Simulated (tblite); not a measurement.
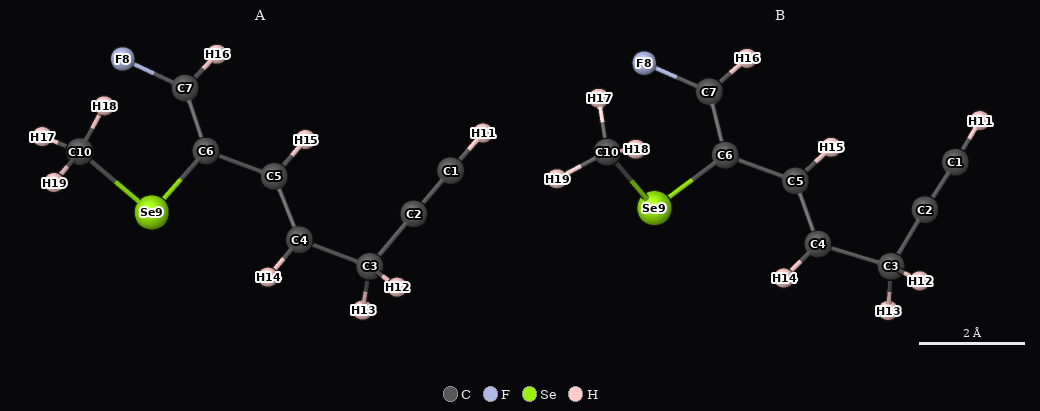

Two geometries of C$_{8}$H$_{9}$FSe, drawn at one scale. One is the start of a relaxation, the other its converged end. A ball-and-stick model, seen at a tilt.

Theory: tblite 0.8.0, GFN2-xTB geometry optimisation, gas phase. 

Which geometry has the lower energy?

Structure A is the relaxed one. H17 moves most after the best rigid fit: 1.12 Å. Largest moves by element: H 1.12 Å, Se 0.58 Å, F 0.36 Å, C 0.33 Å. Near-neighbour distances that change, for instance: C10–H17 1.127 → 1.085 Å, C4–H14 1.055 → 1.085 Å, C7–F8 1.370 → 1.345 Å, C1–C2 1.221 → 1.196 Å. Among the angles between lasting bonds that change: C6–Se9–C10 111.5° → 103.9°, C5–C6–Se9 123.6° → 116.5°, C2–C3–C4 107.3° → 114.1°. Among other motions, groups turn about C6–Se9 by about 30°, Se9–C10 by about 30°. Over 168 geometry steps the energy falls by 10.3 kcal/mol.

Time and hardware: a run of the GFN2-xTB geometry optimisation behind this (19 atoms in its input) took 1.2 s on one thread of Intel Xeon 6975P-C, with a peak memory of 0.18 GiB. The host was shared with other jobs.
